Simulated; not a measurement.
System: YScO₃, space group P2/m (No. 10) (cell built by us, not taken from a database).

Structure:
```xyz
10
Lattice="5.7406 0.0000 0.0577 0.0000 3.5531 0.0000 0.0648 0.0000 6.0563" Properties=species:S:1:pos:R:3 pbc="T T T"
Sc    4.2221    0.0000    2.0559
Y     1.3590    1.7766    1.0713
O     2.0770    0.0000    2.1069
O     3.7529    1.7766    1.1268
O     0.0000    0.0000    0.0000
Y     4.4465    1.7766    5.0426
Sc    1.5834    0.0000    4.0580
O     2.0525    1.7766    4.9872
O     3.7285    0.0000    4.0070
O     0.0324    1.7766    3.0281
```

How it was computed, with an electronic-structure code: Born effective charges by linear response at the zone centre, in units of the proton charge, Cartesian axes of the given cell; DFT, r2SCAN, plane waves, PAW. Level: r2SCAN, no spin polarisation.

```csv
setting,value
periodic directions,3
potentials,PAW
wave cutoff,500 eV
k mesh,4×6×4
```

Describe the result: the mean Born effective charge of each atom. The cases: Sc 1; Y 1; O 1; O 2; O 3; Y 2; Sc 2; O 4; O 5; O 6.

Y 1 and Y 2 share the largest size, 3.83 e, and the charges add up to 0.00 e. O 2 and O 4 are equally anisotropic; for O 2: its diagonal components run from −2.94 to −2.14 e.

| atom | mean Born effective charge (e) | Born charge xx (e) | Born charge zz (e) |
| --- | --- | --- | --- |
| Sc 1 | 3.68 | 3.353 | 3.662 |
| Y 1 | 3.83 | 3.558 | 4.114 |
| O 1 | −2.48 | −2.372 | −2.634 |
| O 2 | −2.54 | −2.143 | −2.538 |
| O 3 | −2.53 | −2.374 | −2.618 |
| Y 2 | 3.83 | 3.558 | 4.114 |
| Sc 2 | 3.68 | 3.353 | 3.662 |
| O 4 | −2.54 | −2.143 | −2.538 |
| O 5 | −2.48 | −2.372 | −2.634 |
| O 6 | −2.45 | −2.419 | −2.593 |

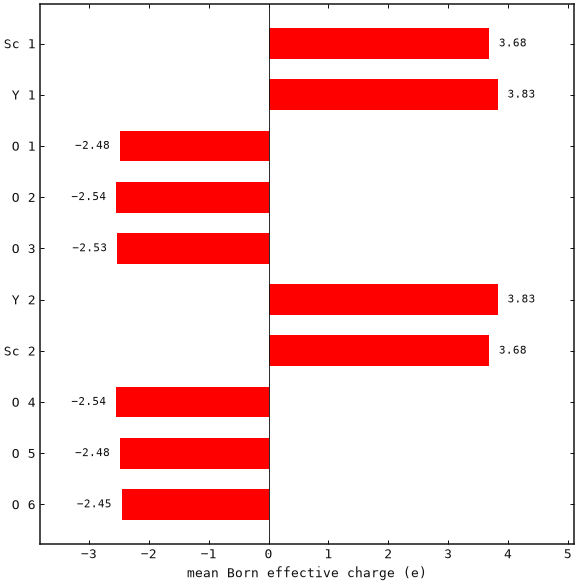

Time and hardware: the run behind this (10 atoms in its input) took 3.5 min on 4 threads of Arm Neoverse V1, with a peak memory of 2.6 GiB. The command was `dft run input.yaml --threads 4 --pin off --max-ram 6451MiB --backend cpu --events-out ev --progress --plain --runs-dir out`. The host was shared with other jobs. The program was a development build.
